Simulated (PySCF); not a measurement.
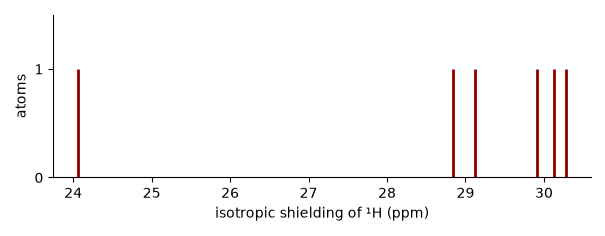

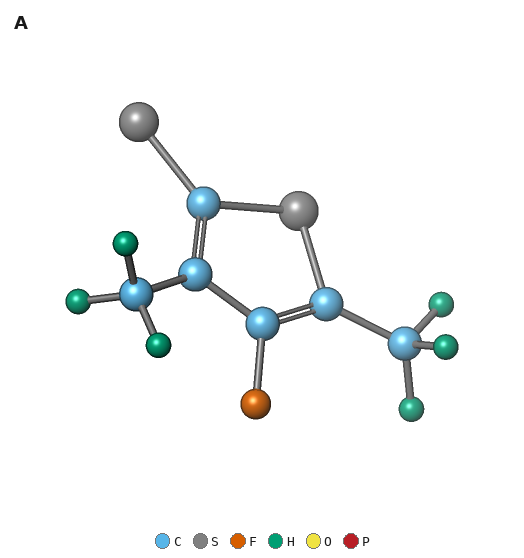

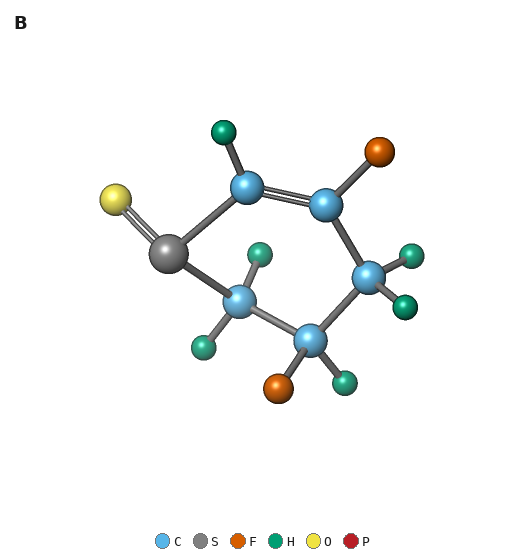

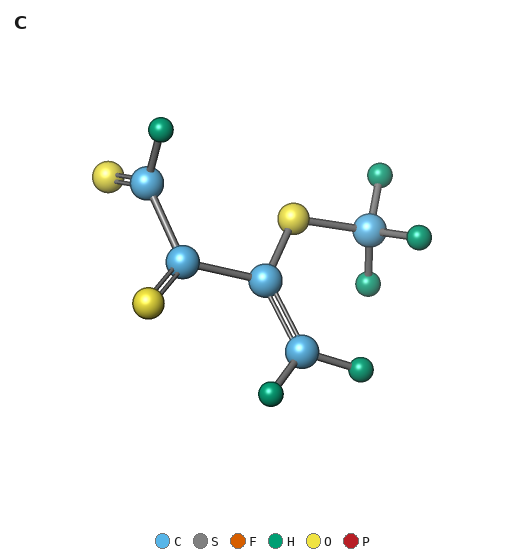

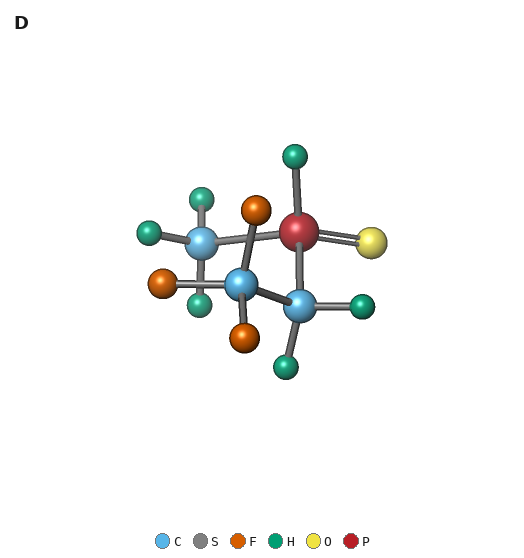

The sticks are computed shieldings of one of the molecules, for one fixed geometry (GFN2-xTB) with near-equal lines merged to their mean. Low shielding means a high chemical shift. Method: GIAO PBE0/pcSseg-1 NMR shielding, non-relativistic, gas phase (PySCF 2.14.0).

Question: Match the spectrum to a structure.

Answer: D, `C[P@H](=O)CC(F)(F)F`. Its 6 H atoms give lines at 24.06, 28.84, 29.12, 29.91, 30.12, 30.28 ppm.

The geometry is semi-empirical. Around P such bond lengths and angles can be off by a tenth of an ångström or more and by several degrees, and values that hang on the shape move with them.

Time and hardware: 4 timed runs behind this (PBE0/pcSseg-1 NMR shielding; inputs of 14 to 15 atoms) took 19 to 33 s of wall time each, on one thread of various AMD EPYC, Arm Neoverse and Intel Xeon processors. The hosts were shared with other jobs, which can slow a run.
